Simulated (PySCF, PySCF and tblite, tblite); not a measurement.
**C7H6ClF: a path driven as a shift of bonds, and NMR exchange**

Aim: the barrier and rate of a shift of bonds in C7H6ClF (`FC1=C(Cl)CC=CC=C1`), and what it does to NMR lines.

Computed with tblite 0.8.0 (tight binding) and PySCF 2.14.0 (DFT, with response routines of our own); each step states its level. Atoms count from 0 throughout.

## (1) The starting structure

15 atoms, charge 0, multiplicity 1; geometry from: force field or distance geometry start.

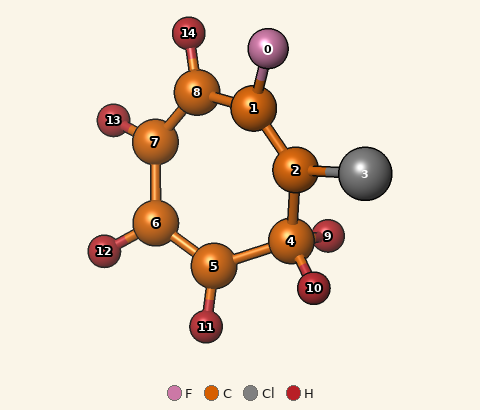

The starting geometry (fluorine pink, carbon orange, chlorine grey, hydrogen red), atoms numbered.

## (2) GFN2-xTB relaxation, start minimum

What the job is given:

```
{"job": {"xc": "GFN2-xTB", "basis": "xTB", "kind": "relax"}, "charge": 0, "multiplicity": 1}
F      2.758400     1.006000    -0.249500
C      1.493000     0.540300    -0.045400
C      0.499600     1.407500     0.109800
Cl     0.841100     3.124600    -0.036600
C     -0.957900     1.111900     0.398000
C     -1.544900    -0.113600    -0.257100
C     -0.957900    -1.298100    -0.470700
C      0.372700    -1.687600    -0.056000
C      1.433200    -0.898500     0.116200
H     -1.125200     1.067800     1.478500
H     -1.567900     1.953000     0.028200
H     -2.580700    -0.009100    -0.569600
H     -1.550400    -2.085900    -0.931600
H      0.508600    -2.765200     0.073500
H      2.373700    -1.345100     0.390400
```

The run is started by

```bash
> OMP_NUM_THREADS=1 python ens_run.py task.json out
```

This one command runs the whole study; its stages follow in the order run.

The program printed:

```text
step      E/eV     max force
  0    -742.00476    1.043
  1    -742.02286    0.757
  2    -742.03424    0.385
  3    -742.04472    0.279
  4    -742.05048    0.255
  5    -742.05570    0.211
  6    -742.05966    0.160
  7    -742.06488    0.199
  8    -742.07033    0.257
  9    -742.07493    0.174
 10    -742.07885    0.169
 11    -742.08346    0.178
 12    -742.08915    0.255
 13    -742.09504    0.283
 14    -742.09923    0.157
 15    -742.10195    0.174
 16    -742.10454    0.160
 17    -742.10740    0.192
 18    -742.11019    0.138
 19    -742.11302    0.128
 20    -742.11663    0.144
 21    -742.12185    0.263
 22    -742.12870    0.305
 23    -742.13630    0.232
 24    -742.14474    0.255
 25    -742.15517    0.265
 26    -742.16733    0.370
 27    -742.17911    0.377
 28    -742.18097    0.399
 29    -742.19439    0.298
 30    -742.19960    0.202
 31    -742.20646    0.153
 32    -742.20836    0.135
 33    -742.21044    0.106
 34    -742.21139    0.091
 35    -742.21261    0.079
 36    -742.21367    0.075
 37    -742.21449    0.052
 38    -742.21497    0.050
 39    -742.21533    0.039
 40    -742.21563    0.038
 41    -742.21585    0.034
 42    -742.21599    0.029
 43    -742.21612    0.026
 44    -742.21622    0.020
 45    -742.21629    0.017
 46    -742.21634    0.016
 47    -742.21638    0.016
 48    -742.21641    0.017
 49    -742.21644    0.015
 50    -742.21647    0.013
 51    -742.21649    0.009
 52    -742.21650    0.008
 53    -742.21651    0.006
 54    -742.21652    0.006
 55    -742.21652    0.005
 56    -742.21652    0.004
 57    -742.21653    0.005
 58    -742.21653    0.006
 59    -742.21653    0.005
 60    -742.21653    0.003
 61    -742.21654    0.002
```

Gain 0.212 eV; displacement 0.35 Å root mean square.

## (3) Relaxed scan, to the middle

What the job is given:

```
{"job": {"xc": "GFN2-xTB", "basis": "xTB", "coordinate": [["d", [9, 4], 1], ["d", [9, 7], -1]], "kind": "drive"}, "charge": 0, "multiplicity": 1}
F      2.660793     0.976105    -0.413085
C      1.432012     0.541472    -0.041255
C      0.407246     1.412181     0.002493
Cl     0.581571     3.026975    -0.575592
C     -0.917325     1.008447     0.568871
C     -1.475680     0.001266    -0.390358
C     -0.940746    -1.217413    -0.515044
C      0.291158    -1.644020     0.087627
C      1.367680    -0.853659     0.282921
H     -0.769594     0.549820     1.551081
H     -1.569189     1.872951     0.665836
H     -2.340614     0.284506    -0.971043
H     -1.436476    -1.953208    -1.134339
H      0.397693    -2.704562     0.270569
H      2.307058    -1.292873     0.589405
```

The program printed:

```text
point  coordinate     E/eV
  0     -1.596     -742.20668
  1     -1.444     -742.17707
  2     -1.295     -742.12310
  3     -1.145     -742.04136
  4     -0.998     -741.92817
  5     -0.850     -741.78181
  6     -0.701     -741.60127
  7     -0.546     -741.39061
  8     -0.381     -741.16677
  9     -0.200     -740.97203
 10     -0.001     -740.88279
```

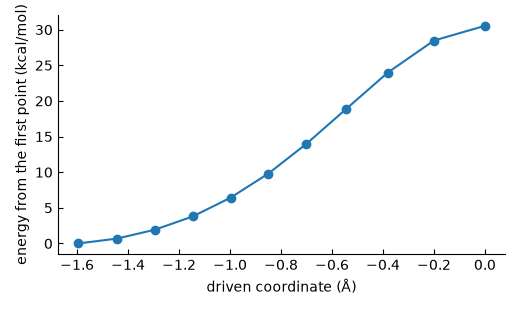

Energy along the scan.

## (4) Relaxed scan, from the middle, back

What the job is given:

```
{"job": {"xc": "GFN2-xTB", "basis": "xTB", "coordinate": [["d", [9, 4], 1], ["d", [9, 7], -1]], "kind": "drive"}, "charge": 0, "multiplicity": 1}
F      2.613555     1.026037    -0.653425
C      1.408882     0.549620    -0.271443
C      0.370858     1.444147    -0.032654
Cl     0.728144     3.134331     0.078244
C     -0.892445     0.946703     0.369842
C     -1.511616    -0.007594    -0.596716
C     -0.995650    -1.220475    -0.505665
C      0.080390    -1.311249     0.522172
C      1.327969    -0.768087     0.136101
H     -0.452355    -0.156142     1.120621
H     -1.554401     1.678689     0.822055
H     -2.263825     0.328486    -1.288336
H     -1.237617    -2.076451    -1.112171
H      0.123313    -2.243082     1.077928
H      2.254846    -1.300287     0.293260
```

The program printed:

```text
point  coordinate     E/eV
  0     -0.197     -740.97024
  1     -0.376     -741.16057
  2     -0.539     -741.38050
  3     -0.691     -741.58832
  4     -0.838     -741.76812
  5     -0.982     -741.91418
  6     -1.128     -742.02973
  7     -1.273     -742.11331
```

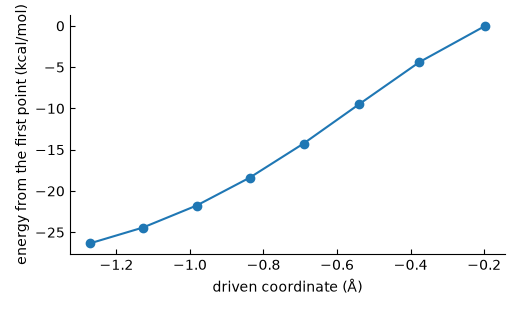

Energy along the scan.

## (5) Relaxed scan, from the middle, on

job is that of step 4.

The program printed:

```text
point  coordinate     E/eV
  0      0.194     -740.96199
  1      0.373     -741.14302
  2      0.537     -741.35889
  3      0.690     -741.56549
  4      0.837     -741.74460
  5      0.983     -741.89397
  6      1.127     -742.00752
  7      1.273     -742.09226
```

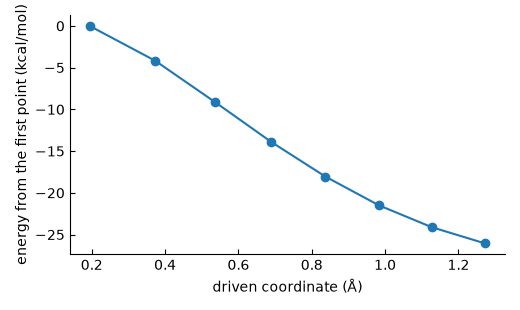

Energy along the scan.

## (6) Nudged elastic band, leg 1

What the job is given:

```
{"job": {"xc": "GFN2-xTB", "basis": "xTB", "kind": "neb"}, "charge": 0, "multiplicity": 1}
F      2.659888     0.977877    -0.421653
C      1.431416     0.543599    -0.048338
C      0.406218     1.413839    -0.006128
Cl     0.580290     3.027968    -0.586244
C     -0.918116     1.010342     0.561122
C     -1.475821     0.000116    -0.395291
C     -0.940314    -1.218711    -0.516138
C      0.292150    -1.642374     0.087655
C      1.368041    -0.850553     0.280491
H     -0.770094     0.553972     1.544339
H     -1.570774     1.874457     0.656238
H     -2.340692     0.281237    -0.977069
H     -1.436004    -1.956807    -1.132785
H      0.399684    -2.702095     0.274709
H      2.307695    -1.287930     0.588975
```

The program printed:

```text
image   E - E0 / eV
  0       0.0000
  1       0.0693
  2       0.4069
  3       1.3342
  4       0.4689
  5       0.1127
  6       0.0252
```

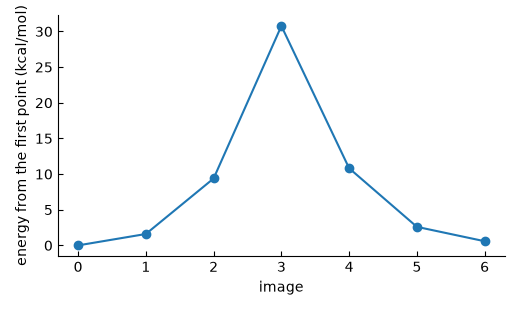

Energy along the band.

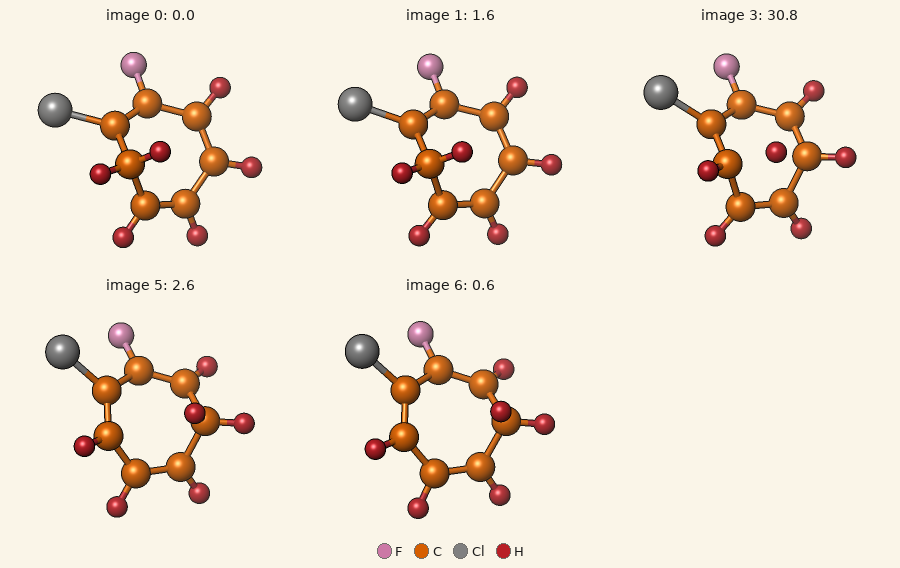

Images along the band, with energies in kcal/mol.

## (7) Saddle search, leg 1

What the job is given:

```
{"job": {"xc": "GFN2-xTB", "basis": "xTB", "kind": "saddle"}, "charge": 0, "multiplicity": 1}
F      2.613873     1.023522    -0.660888
C      1.407318     0.549355    -0.281460
C      0.372656     1.445529    -0.034596
Cl     0.737574     3.132148     0.100830
C     -0.886784     0.942748     0.373400
C     -1.511403    -0.007003    -0.595006
C     -1.004647    -1.223391    -0.496490
C      0.081894    -1.314316     0.520392
C      1.325549    -0.768696     0.126167
H     -0.443697    -0.154971     1.120547
H     -1.552768     1.661716     0.839944
H     -2.254418     0.334121    -1.295490
H     -1.268077    -2.084025    -1.086638
H      0.129181    -2.238224     1.088190
H      2.253748    -1.298513     0.281099
```

The program printed:

```text
step      E/eV     max force
  0    -740.88234   0.0935
  1    -740.88309   0.0046
  2    -740.88309   0.0000
lowest wavenumbers (cm-1): -1434.5 129.3 188.6 201.5 296.9 363.7
```

Point group C1; 1 imaginary mode, 1434i cm⁻¹, carried by H9. Steps downhill from it reached both ends.

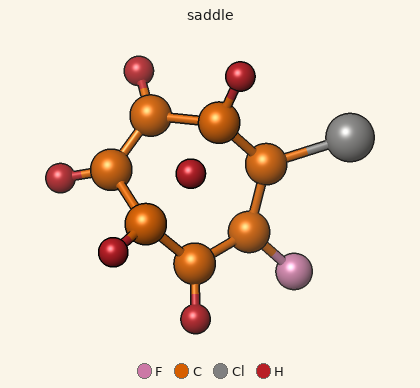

The saddle point.

## (8) DFT refinement, start: PBE0-D3(BJ)/def2-SVP

What the job is given:

```
{"job": {"xc": "PBE0", "basis": "def2-SVP", "kind": "refine"}, "charge": 0, "multiplicity": 1}
F      2.660793     0.976105    -0.413085
C      1.432012     0.541472    -0.041255
C      0.407246     1.412181     0.002493
Cl     0.581571     3.026975    -0.575592
C     -0.917325     1.008447     0.568871
C     -1.475680     0.001266    -0.390358
C     -0.940746    -1.217413    -0.515044
C      0.291158    -1.644020     0.087627
C      1.367680    -0.853659     0.282921
H     -0.769594     0.549820     1.551081
H     -1.569189     1.872951     0.665836
H     -2.340614     0.284506    -0.971043
H     -1.436476    -1.953208    -1.134339
H      0.397693    -2.704562     0.270569
H      2.307058    -1.292873     0.589405
```

The program printed:

```text
step      E/eV     max force
  0    -22568.49183   1.2451
  1    -22568.54923   0.0985
  2    -22568.54991   0.0150
  3    -22568.54993   0.0052
```

Wall time 2.1 min (1 thread of Arm Neoverse N1, shared host); peak memory 0.65 GiB.

Relaxing gained 0.058 eV and moved the atoms by 0.05 Å on average (rms).

**DFT refinement, saddle of leg 1: PBE0-D3(BJ)/def2-SVP**

What the job is given:

```
{"job": {"xc": "PBE0", "basis": "def2-SVP", "kind": "refine"}, "charge": 0, "multiplicity": 1}
F      2.611170     1.022669    -0.662367
C      1.407203     0.546702    -0.277448
C      0.372063     1.443230    -0.031042
Cl     0.736611     3.130860     0.090798
C     -0.889784     0.946859     0.374468
C     -1.512997    -0.007107    -0.589152
C     -1.000268    -1.221281    -0.497795
C      0.081061    -1.313427     0.524551
C      1.326668    -0.770812     0.129468
H     -0.445442    -0.158097     1.126842
H     -1.553699     1.673654     0.831717
H     -2.262083     0.331304    -1.283342
H     -1.251705    -2.077321    -1.099738
H      0.127334    -2.243140     1.083734
H      2.253868    -1.304094     0.279307
```

The program printed:

```text
step      E/eV     max force
  0    -22566.89031   1.3598
  1    -22566.95647   0.2485
  2    -22566.95889   0.0252
  3    -22566.94805   0.2626
  4    -22566.95895   0.0033
```

Wall time 2.8 min (1 thread of Arm Neoverse N1, shared host); peak memory 0.64 GiB.

Gain 0.069 eV; displacement 0.04 Å root mean square.

DFT refinement, end: PBE0-D3(BJ)/def2-SVP:

What the job is given:

```
{"job": {"xc": "PBE0", "basis": "def2-SVP", "kind": "refine"}, "charge": 0, "multiplicity": 1}
F      2.555089     1.107244    -0.589758
C      1.399362     0.588337    -0.114510
C      0.332288     1.539906     0.098695
Cl     0.828767     3.151442     0.511318
C     -0.973719     1.278358    -0.120025
C     -1.482936     0.025709    -0.608404
C     -0.980367    -1.176970    -0.314129
C      0.107764    -1.340919     0.705006
C      1.321798    -0.730578     0.087885
H     -0.160415    -0.798891     1.616423
H     -1.677613     2.094104    -0.036193
H     -2.339347     0.099636    -1.264795
H     -1.360580    -2.064364    -0.797522
H      0.275714    -2.388493     0.942685
H      2.147762    -1.359580    -0.206795
```

The program printed:

```text
step      E/eV     max force
  0    -22568.43789   1.1804
  1    -22568.49393   0.1825
  2    -22568.49577   0.0332
  3    -22568.49584   0.0164
  4    -22568.49585   0.0024
```

Run time: 2.8 min. Hardware: 1 thread of Arm Neoverse N1, shared host; peak memory 0.64 GiB.

Relaxing gained 0.058 eV and moved the atoms by 0.05 Å on average (rms).

## (9) Shieldings, start: revPBE/pcSseg-1 in tetrahydrofuran

What the job is given:

```
{"job": {"kind": "nmr", "xc": "revPBE", "basis": "pcSseg-1", "solvent": "tetrahydrofuran", "pop": false}, "charge": 0, "multiplicity": 1}
F      2.675846     0.991037    -0.367779
C      1.457928     0.558264    -0.037017
C      0.420698     1.428311     0.002426
Cl     0.651632     3.059379    -0.504641
C     -0.919493     1.018438     0.531379
C     -1.506035    -0.015266    -0.385807
C     -0.964907    -1.245682    -0.503078
C      0.296816    -1.651756     0.068568
C      1.378563    -0.846665     0.261424
H     -0.797472     0.595239     1.545599
H     -1.565575     1.900976     0.609652
H     -2.405593     0.235408    -0.956238
H     -1.494199    -1.997199    -1.098284
H      0.440307    -2.721921     0.246884
H      2.327072    -1.300572     0.565000
```

The program printed:

```text
coarse grid: 14032 points
cycle   1  E = -829.9602739171  dE =  1.163e+00  |g| = 5.659e-01  |ddm| = 3.921e+00
cycle   2  E = -829.8573692394  dE =  1.029e-01  |g| = 8.952e-01  |ddm| = 1.407e+00
cycle   3  E = -830.0216464026  dE = -1.643e-01  |g| = 2.000e-01  |ddm| = 9.999e-01
cycle   4  E = -830.0310509986  dE = -9.405e-03  |g| = 7.481e-02  |ddm| = 2.624e-01
cycle   5  E = -830.0323995839  dE = -1.349e-03  |g| = 2.305e-02  |ddm| = 8.405e-02
cycle   6  E = -830.0324944812  dE = -9.490e-05  |g| = 1.110e-02  |ddm| = 2.798e-02
cycle   7  E = -830.0325260969  dE = -3.162e-05  |g| = 3.328e-03  |ddm| = 1.292e-02
cycle   8  E = -830.0325287479  dE = -2.651e-06  |g| = 1.115e-03  |ddm| = 3.967e-03
final grid: 134040 points
cycle   9  E = -830.1060061631  dE = -7.086e-05  |g| = 1.253e-02  |ddm| = 5.205e-02
cycle  10  E = -830.1059467737  dE =  5.939e-05  |g| = 1.985e-02  |ddm| = 3.207e-02
cycle  11  E = -830.1060416349  dE = -9.486e-05  |g| = 4.138e-03  |ddm| = 2.261e-02
cycle  12  E = -830.1060445764  dE = -2.942e-06  |g| = 1.488e-03  |ddm| = 5.057e-03
cycle  13  E = -830.1060451428  dE = -5.664e-07  |g| = 4.234e-04  |ddm| = 1.756e-03
cycle  14  E = -830.1060451861  dE = -4.330e-08  |g| = 1.004e-04  |ddm| = 4.569e-04
cycle  15  E = -830.1060451882  dE = -2.091e-09  |g| = 4.250e-05  |ddm| = 1.235e-04
cycle  16  E = -830.1060451886  dE = -4.170e-10  |g| = 1.487e-05  |ddm| = 4.812e-05
converged SCF energy = -830.1060451886

GIAO shielding tensors (ppm)
atom      isotropic    diamagn.    paramagn.     s11        s22        s33       span
  0 F      272.826     471.947    -199.121    199.603    248.930    369.946    170.343
  1 C       20.615     247.775    -227.160    -58.485     42.137     78.192    136.676
  2 C       74.207     257.392    -183.185     29.926     43.528    149.167    119.241
  3 Cl     696.673    1146.072    -449.399    490.829    657.987    941.202    450.373
  4 C      143.605     245.969    -102.364    123.794    142.324    164.697     40.902
  5 C       55.752     255.091    -199.338    -21.773     23.373    165.657    187.430
  6 C       49.103     253.559    -204.456    -58.682     54.695    151.295    209.977
  7 C       45.742     253.743    -208.001    -61.365     38.022    160.571    221.936
  8 C       56.386     256.153    -199.767    -28.501     53.271    144.388    172.890
  9 H       29.117      29.334      -0.217     24.646     26.481     36.225     11.579
 10 H       28.194      29.124      -0.930     22.323     28.819     33.440     11.117
 11 H       25.701      30.340      -4.639     21.022     27.144     28.938      7.916
 12 H       24.764      29.552      -4.788     22.351     24.571     27.370      5.019
 13 H       24.503      29.267      -4.764     21.946     24.727     26.837      4.891
 14 H       24.639      29.156      -4.517     21.753     25.167     26.997      5.244
```

Wall time 41 s (1 thread of Arm Neoverse N1, shared host); peak memory 0.79 GiB.

This run: HOMO -5.45 eV, LUMO -2.27 eV; dipole 3.01 D.

## (10) Shieldings, saddle of leg 1: revPBE/pcSseg-1 in tetrahydrofuran

What the job is given:

```
{"job": {"kind": "nmr", "xc": "revPBE", "basis": "pcSseg-1", "solvent": "tetrahydrofuran", "pop": false}, "charge": 0, "multiplicity": 1}
F      2.619781     1.040517    -0.630567
C      1.432049     0.558026    -0.276743
C      0.380967     1.448654    -0.022580
Cl     0.767458     3.124487     0.115366
C     -0.900911     0.965148     0.345040
C     -1.542605    -0.012691    -0.582899
C     -1.024072    -1.238983    -0.487798
C      0.088785    -1.331173     0.504680
C      1.337847    -0.764235     0.131776
H     -0.431906    -0.153670     1.113444
H     -1.548468     1.718340     0.811604
H     -2.314040     0.300759    -1.290645
H     -1.307772    -2.097310    -1.102262
H      0.159286    -2.267288     1.073990
H      2.283602    -1.290581     0.297596
```

The program printed:

```text
coarse grid: 14032 points
cycle   1  E = -829.9006142814  dE =  1.260e+00  |g| = 5.814e-01  |ddm| = 3.861e+00
cycle   2  E = -829.7433171898  dE =  1.573e-01  |g| = 1.009e+00  |ddm| = 1.502e+00
cycle   3  E = -829.9610420305  dE = -2.177e-01  |g| = 2.357e-01  |ddm| = 1.119e+00
cycle   4  E = -829.9757240491  dE = -1.468e-02  |g| = 7.524e-02  |ddm| = 3.170e-01
cycle   5  E = -829.9769204484  dE = -1.196e-03  |g| = 3.389e-02  |ddm| = 9.132e-02
cycle   6  E = -829.9771757062  dE = -2.553e-04  |g| = 1.320e-02  |ddm| = 4.001e-02
cycle   7  E = -829.9772206210  dE = -4.491e-05  |g| = 3.392e-03  |ddm| = 1.447e-02
cycle   8  E = -829.9772231094  dE = -2.488e-06  |g| = 1.100e-03  |ddm| = 3.829e-03
final grid: 134040 points
cycle   9  E = -830.0496550238  dE = -7.307e-05  |g| = 1.100e-02  |ddm| = 5.612e-02
cycle  10  E = -830.0496169437  dE =  3.808e-05  |g| = 1.646e-02  |ddm| = 2.721e-02
cycle  11  E = -830.0496832333  dE = -6.629e-05  |g| = 3.351e-03  |ddm| = 1.863e-02
cycle  12  E = -830.0496849342  dE = -1.701e-06  |g| = 9.422e-04  |ddm| = 3.971e-03
cycle  13  E = -830.0496850877  dE = -1.535e-07  |g| = 4.064e-04  |ddm| = 1.237e-03
cycle  14  E = -830.0496851346  dE = -4.687e-08  |g| = 9.504e-05  |ddm| = 4.847e-04
cycle  15  E = -830.0496851367  dE = -2.091e-09  |g| = 2.521e-05  |ddm| = 1.210e-04
cycle  16  E = -830.0496851368  dE = -1.323e-10  |g| = 1.150e-05  |ddm| = 3.285e-05
converged SCF energy = -830.0496851368

GIAO shielding tensors (ppm)
atom      isotropic    diamagn.    paramagn.     s11        s22        s33       span
  0 F      273.019     470.851    -197.832    204.778    269.496    344.783    140.005
  1 C       16.445     248.103    -231.658    -64.292     31.053     82.574    146.866
  2 C       45.254     256.318    -211.064    -17.974     42.843    110.893    128.867
  3 Cl     682.076    1145.511    -463.435    424.741    679.721    941.766    517.026
  4 C       71.949     250.507    -178.558     22.148     58.770    134.928    112.780
  5 C       51.592     253.061    -201.469    -31.950     60.777    125.949    157.899
  6 C       45.528     253.157    -207.629    -39.530     56.773    119.343    158.873
  7 C       76.520     252.810    -176.290     25.122     51.256    153.181    128.059
  8 C       45.121     255.760    -210.640    -20.824      9.476    146.710    167.535
  9 H       26.075      22.907       3.168     17.550     26.355     34.319     16.770
 10 H       25.012      30.004      -4.992     20.917     26.348     27.770      6.853
 11 H       26.119      30.345      -4.226     23.025     26.230     29.102      6.077
 12 H       25.903      30.327      -4.424     23.292     25.607     28.810      5.518
 13 H       25.151      29.924      -4.773     21.938     24.748     28.768      6.830
 14 H       24.015      29.345      -5.330     20.447     25.320     26.278      5.832
```

It took 41 s on 1 thread of Arm Neoverse N1, shared host; peak memory 0.78 GiB.

In short: HOMO -5.97 eV, LUMO -2.17 eV; dipole 2.49 D.

(Continued in part 2 of 2.)
